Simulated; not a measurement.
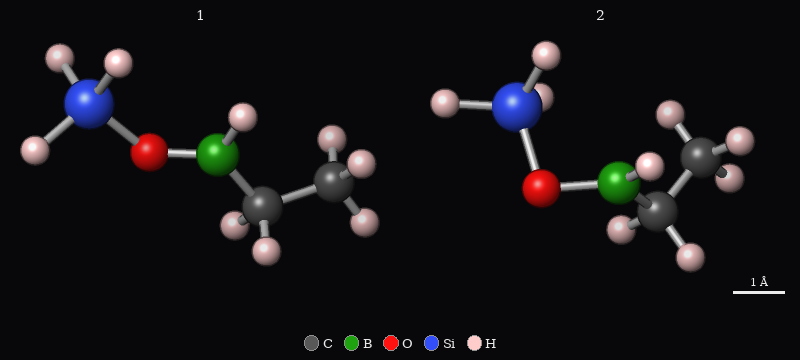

Two geometries of C$_{2}$H$_{9}$BOSi (coarse preliminary run), drawn at one scale. One is the start of a relaxation, the other its converged end. Style: ball-and-stick. Shown from a free direction.

These are results of RKS PBE-D4/def2-SVP, not measurements. Set-up: force threshold 0.03 eV/Å; at most 200 steps.

Q: Which geometry has the lower energy?

A: Structure 1 is the relaxed one. The start comes from a force field. The atom that moves furthest after the best rigid fit is an H atom (1.89 Å). By element the largest moves are H 1.89 Å, O 1.19 Å, B 0.86 Å, C 0.81 Å, Si 0.66 Å. Among the contacts that change: B–O 1.541 → 1.367 Å, H–Si 1.424 → 1.501 Å, C–H 1.184 → 1.109 Å, O–Si 1.768 → 1.697 Å. Bond angles that change, for instance: B–O–Si 101.0° → 130.8°, C–C–B 108.4° → 115.5°, B–C–H 109.7° → 104.2°. Among other motions, groups turn about B–O by about 90°, O–Si by about 50°, B–C by about 20°. The energy falls by 29.0 kcal/mol in 24 accepted moves (27 points after the start). Largest force component: 4 eV/Å at the start, 0.03 eV/Å at the end. The line search rejected the trial steps at points 14, 19, 26 of the run, counted from 0. The forces were under the threshold at step 21 (counted from 0), but the run went on from there. The run took of the order of 2.5 core-minutes on a shared host.
